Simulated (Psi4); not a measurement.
**SiH2SF (SMILES F[SiH]S): UHSE06/def2-TZVP**

What is the energy change on altering one bond length of SiH2SF at UHSE06/def2-TZVP? 

The calculation is run with Psi4 1.11.

1 further run of the same task is left out (set aside as unsound or not needed).

### 1 The structure to begin with

SiH2SF has 5 atoms, charge 0, and is taken as a doublet. SMILES: `F[SiH]S`. Geometry: relaxed at PBE0-D4/def2-TZVP. This is one conformer, not always the lowest.

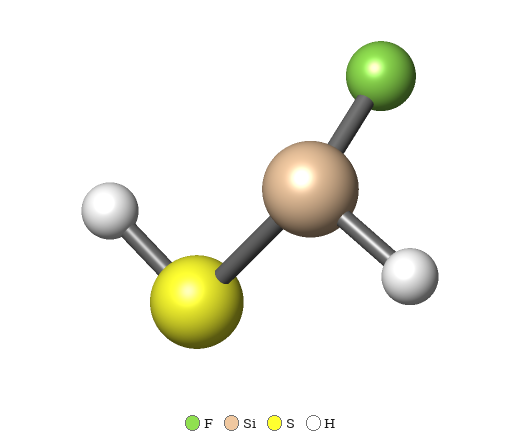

The structure, seen from a chosen angle (fluorine green, silicon light orange, sulfur yellow, hydrogen white).

### 2 A single-point energy at UHSE06/def2-TZVP

input.dat reads:

```
memory 1600 MB

molecule system {
  0 2
  F
  Si 1 1.603458
  S 2 2.121693 1 112.49846
  H 2 1.489456 1 107.64003 3 115.52189
  H 3 1.344382 2 95.03365 4 174.16715
  symmetry c1
  no_reorient
  no_com
}

set reference uks
set puream true
set e_convergence 1e-09
set d_convergence 1e-08
set scf_type pk
set dft_radial_points 99
set dft_spherical_points 590
set maxiter 200

energy_value, wavefunction = energy("hse06/def2-TZVP", return_wfn=True)
oeprop(wavefunction, "DIPOLE", "MULLIKEN_CHARGES", "WIBERG_LOWDIN_INDICES", title="HSE06")
```

The run is started by

```console
$ psi4 -n 1 input.dat output.dat
```

output.dat:

```text
[...]
  Running in c1 symmetry.
[...]
  Nuclear repulsion =  142.484396493348584
[...]
  Multiplicity = 2
[...]
  Nalpha       = 21
  Nbeta        = 20
[...]
    Number of basis functions: 117
[...]
   @UKS iter   1:  -788.42309613172893   -2.60931e-01   4.97170e-03 DIIS/ADIIS
[...]
   @UKS iter  13:  -788.52374635567958    4.54747e-12   6.10846e-09 DIIS
[...]
   @S^2 Observed:                7.526508002E-01
[...]
    Orbital Energies [Eh]
    ---------------------
    Alpha Occupied:
       1A    -89.029374     2A    -66.299954     3A    -24.757167
       4A     -8.002619     5A     -5.936847     6A     -5.935016
       7A     -5.930597     8A     -5.367737     9A     -3.703996
      10A     -3.701106    11A     -3.699173    12A     -1.211939
      13A     -0.757860    14A     -0.558802    15A     -0.473113
      16A     -0.455901    17A     -0.449976    18A     -0.402644
      19A     -0.349709    20A     -0.291003    21A     -0.224094
    Alpha Virtual:
      22A     -0.010420    23A     -0.007532    24A      0.010356
      25A      0.046278    26A      0.137887    27A      0.145329
[...]
  @UKS Final Energy:  -788.52374635567958
   => Energetics <=
    Nuclear Repulsion Energy =            142.4843964933485836
    One-Electron Energy =               -1375.7488326715215408
    Two-Electron Energy =                 488.8761825737187792
    DFT Exchange-Correlation Energy =     -44.1354927512254278
    Empirical Dispersion Energy =           0.0000000000000000
    VV10 Nonlocal Energy =                  0.0000000000000000
    Total Energy =                       -788.5237463556795774
[...]
 Multipole Moments:
 ------------------------------------------------------------------------------------
     Multipole            Electronic (a.u.)      Nuclear  (a.u.)        Total (a.u.)
 ------------------------------------------------------------------------------------
 L = 1.  Multiply by 2.5417464519 to convert [e a0] to [Debye]
 Dipole X            :         -0.3135985            0.0292228           -0.2843757
 Dipole Y            :          0.8386422           -0.8127703            0.0258719
 Dipole Z            :         -2.0930915            2.3868863            0.2937949
 Magnitude           :                                                    0.4097002
[...]
  Mulliken Charges: (a.u.)
   Center  Symbol    Alpha    Beta     Spin     Total
       1     F     4.66364  4.63002  0.03363 -0.29366
       2    SI     7.19658  6.40316  0.79342  0.40027
       3     S     8.19047  8.08765  0.10283 -0.27812
       4     H     0.53599  0.47108  0.06491 -0.00707
       5     H     0.41332  0.40810  0.00522  0.17858
   Total alpha = 21.00000, Total beta = 20.00000, Total charge = -0.00000
  Wiberg Bond Indices using Orthogonal Lowdin Orbitals:
  Total Bond Index:
[...]
```

Wall time 65 s (1 thread of Intel Xeon Platinum 8259CL at 2.50GHz (Skylake/Cascade Lake), shared host); peak memory 0.87 GiB.

### 3 The distorted shape

job.py reads:

```python
import psi4

psi4.set_memory(1600000000)
psi4.set_num_threads(1)
psi4.set_output_file('psi4.out', False)

molecule = psi4.geometry("""
0 2
F     -1.113295    -1.107723     0.820787
Si    -0.500395    -0.748523    -0.616713
S      1.529705    -0.142023    -0.505213
H     -0.492795    -1.997023    -1.428913
H      1.142700     1.599500     0.435000
symmetry c1
no_reorient
no_com
""")

options = {'basis': 'def2-TZVP', 'reference': 'uks', 'puream': True, 'e_convergence': 1e-09, 'd_convergence': 1e-08, 'scf_type': 'pk', 'dft_radial_points': 99, 'dft_spherical_points': 590, 'maxiter': 200}
psi4.set_options(options)

energy_value = psi4.energy('HSE06', molecule=molecule)
print(f'total energy {energy_value:.8f} hartree = {energy_value * 27.211386:.5f} eV')
```

The run is started by

```console
$ python job.py
```

psi4.out:

```text
[...]
  Running in c1 symmetry.
[...]
  Nuclear repulsion =  139.843026039752374
[...]
  Multiplicity = 2
[...]
  Nalpha       = 21
  Nbeta        = 20
[...]
    Number of basis functions: 117
[...]
   @UKS iter   1:  -788.28802308437787   -3.26374e-01   5.29580e-03 DIIS/ADIIS
[...]
   @UKS iter  18:  -788.44313683244752   -7.17478e-10   4.10552e-09 DIIS
[...]
   @S^2 Observed:                7.880049339E-01
[...]
    Orbital Energies [Eh]
    ---------------------
    Alpha Occupied:
       1A    -89.051145     2A    -66.302857     3A    -24.758160
       4A     -8.018396     5A     -5.953036     6A     -5.950742
       7A     -5.945898     8A     -5.370348     9A     -3.706719
      10A     -3.703643    11A     -3.701802    12A     -1.212713
      13A     -0.721216    14A     -0.553374    15A     -0.466374
      16A     -0.455466    17A     -0.440676    18A     -0.356814
      19A     -0.346547    20A     -0.286270    21A     -0.224933
    Alpha Virtual:
      22A     -0.143200    23A     -0.008576    24A      0.010553
      25A      0.047732    26A      0.140258    27A      0.145788
[...]
  @UKS Final Energy:  -788.44313683244752
   => Energetics <=
    Nuclear Repulsion Energy =            139.8430260397523739
    One-Electron Energy =               -1370.3851340199209972
    Two-Electron Energy =                 486.1334621994497525
    DFT Exchange-Correlation Energy =     -44.0344910517287218
    Empirical Dispersion Energy =           0.0000000000000000
    VV10 Nonlocal Energy =                  0.0000000000000000
    Total Energy =                       -788.4431368324476352
[...]
 Multipole Moments:
 ------------------------------------------------------------------------------------
     Multipole            Electronic (a.u.)      Nuclear  (a.u.)        Total (a.u.)
 ------------------------------------------------------------------------------------
 L = 1.  Multiply by 2.5417464519 to convert [e a0] to [Debye]
 Dipole X            :        -15.4100963           15.3067816           -0.1033147
 Dipole Y            :         43.9515802          -43.6880492            0.2635310
 Dipole Z            :         19.2213631          -19.5099483           -0.2885851
 Magnitude           :                                                    0.4042325
[...]
```

The script printed:

```text
total energy -788.44313683 hartree = -21454.63054 eV
```

It took 89 s on 1 thread of Intel Xeon Platinum 8259CL at 2.50GHz (Skylake/Cascade Lake), shared host; peak memory 0.87 GiB.

### 4 Summary of results

Level: UHSE06/def2-TZVP.

| quantity | value |
| --- | --- |
| first shape: total energy | -788.52375 Eh |
| first shape: dipole moment | 1.04 D |
| first shape: HOMO energy (highest over α and β) | -6.10 eV |
| first shape: LUMO energy (lowest over α and β) | -3.15 eV |
| first shape: ⟨S²⟩ | 0.753 |
| distorted shape: total energy | -788.44314 Eh |
| distorted shape: dipole moment | 1.03 D |
| distorted shape: HOMO energy (highest over α and β) | -6.12 eV |
| distorted shape: LUMO energy (lowest over α and β) | -3.90 eV |
| distorted shape: ⟨S²⟩ | 0.788 |
| energy change with the S3–H5 bond stretched from 1.344 to 2.017 Å | 2.193 eV |

In words: With the S3–H5 bond stretched from 1.344 to 2.017 Å the energy rises by 2.19 eV (212 kJ/mol). The first shape isn't relaxed at this level, so the change isn't measured from a minimum.
